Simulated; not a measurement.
# C₂H₄SSi: a changed input and its effect

System: C₂H₄SSi, SMILES CSC#[SiH].
Method of run A: RKS PBE-D4/def2-TZVPP.

The geometry comes from this level: PBE0-D4/def2-TZVP. Text and figures count atoms from 1; the logs count them from 0 in places.

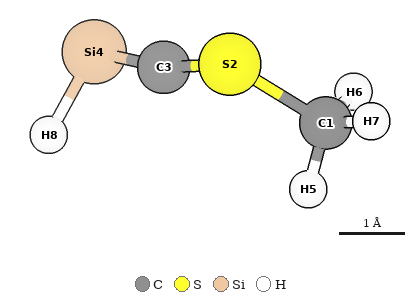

Fig. 1: The input geometry (ball-and-stick view, seen at a tilt; atoms are numbered from 1 in the order of the input). Bond lengths as drawn: C–H 1.09 Å, C–S 1.60 to 1.82 Å, C–Si 1.71 Å and H–Si 1.52 Å.

Input file, run A:
```yaml
crystal:
  periodic: [false, false, false]
  atoms:
    - {symbol: C, position_ang: [0.043600, 1.434719, -0.421762]}
    - {symbol: S, position_ang: [0.828004, 0.356169, 0.816614]}
    - {symbol: C, position_ang: [0.085085, -1.058421, 0.742091]}
    - {symbol: Si, position_ang: [-0.779173, -2.523078, 0.941159]}
    - {symbol: H, position_ang: [0.164039, 0.992734, -1.409274]}
    - {symbol: H, position_ang: [-1.012193, 1.545651, -0.180629]}
    - {symbol: H, position_ang: [0.546233, 2.402208, -0.377712]}
    - {symbol: H, position_ang: [0.124395, -3.149992, -0.110478]}
basis:
  gaussian: {orbitals: def2-TZVPP}
hamiltonian: {xc: pbe, dispersion: d4}
```

Command:
```bash
dft run in.yaml --threads 2 --pin off --events-out ev --progress --plain --max-ram 4352MiB
```

Hardware: 2 threads of Arm Neoverse V1, 23 GiB of memory available, shared host.

Output (run A):
```
Functional definition: PBE
  parameter kappa = 0.804
  parameter beta = 0.06672455060314922
  exchange = pbe_x(kappa = kappa, mu = beta*pi^2/3)
  correlation = pbe_c(beta = beta)
1168 factors; their error is unknown
mean field evaluation 1: about -20821.6945 eV, gradient 8.6e1 eV
mean field evaluation 2: about -20753.8727 eV, gradient 1.5e2 eV
mean field evaluation 4: about -20835.5278 eV, gradient 3.3e1 eV
mean field evaluation 8: about -20839.3132 eV, gradient 5.3e-1 eV
mean field evaluation 16: about -20839.2841 eV, gradient 2.0e-3 eV
mean field -20839.28414952 eV, -765.8295671208 hartree, gradient 6.4e-5 eV, S^2 0.000000; 0 other end points of the search recorded, 0 dependent functions left out
reference -20839.28418892 eV, -765.8295685685 hartree; 23, 23 occupied and 179, 179 virtual orbitals, 1168 factors
Total energy: -20839.47432866 eV, -765.8365560753 hartree
```

The input of run B differs as follows (lines with − go, lines with + come):
```diff
-    - {symbol: C, position_ang: [0.043600, 1.434719, -0.421762]}
-    - {symbol: S, position_ang: [0.828004, 0.356169, 0.816614]}
-    - {symbol: C, position_ang: [0.085085, -1.058421, 0.742091]}
-    - {symbol: Si, position_ang: [-0.779173, -2.523078, 0.941159]}
-    - {symbol: H, position_ang: [0.164039, 0.992734, -1.409274]}
-    - {symbol: H, position_ang: [-1.012193, 1.545651, -0.180629]}
-    - {symbol: H, position_ang: [0.546233, 2.402208, -0.377712]}
-    - {symbol: H, position_ang: [0.124395, -3.149992, -0.110478]}
+    - {symbol: C, position_ang: [0.044700, 1.434791, -0.419016]}
+    - {symbol: S, position_ang: [0.826419, 0.353881, 0.819406]}
+    - {symbol: C, position_ang: [0.081703, -1.059774, 0.742754]}
+    - {symbol: Si, position_ang: [-0.781940, -2.525805, 0.934673]}
+    - {symbol: H, position_ang: [0.149189, 0.983628, -1.404094]}
+    - {symbol: H, position_ang: [-1.007016, 1.562049, -0.168255]}
+    - {symbol: H, position_ang: [0.560746, 2.395649, -0.387070]}
+    - {symbol: H, position_ang: [0.126200, -3.144418, -0.118399]}
```

How does run B compare with run A?

The energy is the same within 0.01 kcal/mol.

Output (run B):
```
Functional definition: PBE
  parameter kappa = 0.804
  parameter beta = 0.06672455060314922
  exchange = pbe_x(kappa = kappa, mu = beta*pi^2/3)
  correlation = pbe_c(beta = beta)
1168 factors; their error is unknown
mean field evaluation 1: about -20821.6974 eV, gradient 8.6e1 eV
mean field evaluation 2: about -20753.9204 eV, gradient 1.5e2 eV
mean field evaluation 4: about -20835.5403 eV, gradient 3.3e1 eV
mean field evaluation 8: about -20839.3130 eV, gradient 5.3e-1 eV
mean field evaluation 16: about -20839.2840 eV, gradient 2.0e-3 eV
mean field -20839.28401503 eV, -765.8295621782 hartree, gradient 6.5e-5 eV, S^2 0.000000; 0 other end points of the search recorded, 0 dependent functions left out
reference -20839.28405442 eV, -765.8295636257 hartree; 23, 23 occupied and 179, 179 virtual orbitals, 1168 factors
Total energy: -20839.47420685 eV, -765.8365515986 hartree
```

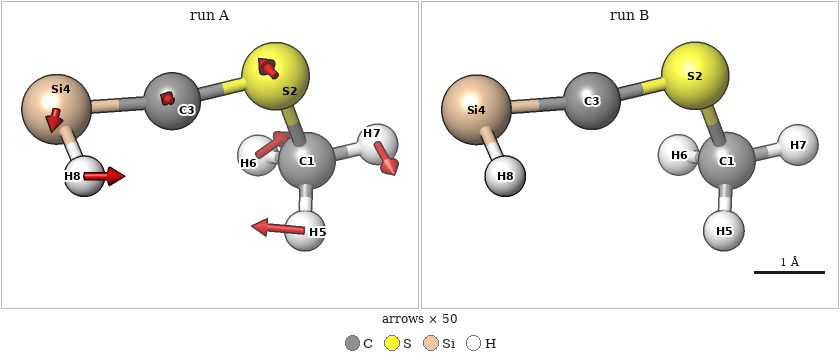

Fig. 2: The two input geometries at one scale (ball-and-stick view, seen at a tilt). The red arrows on the first give the shifts of the atoms after the best rigid fit, magnified 50 times. The largest moves after the best rigid fit, 0.016 Å, are those of H5 and H7. Largest moves by element: H 0.016 Å, S 0.009 Å, Si 0.007 Å, C 0.005 Å.

The two runs side by side:

```csv
quantity,run A,run B
outcome,converged,converged
total energy (hartree),−765.836556,−765.836552
basis functions,202,202
wall time (shared host),2.8 s,2.8 s
```
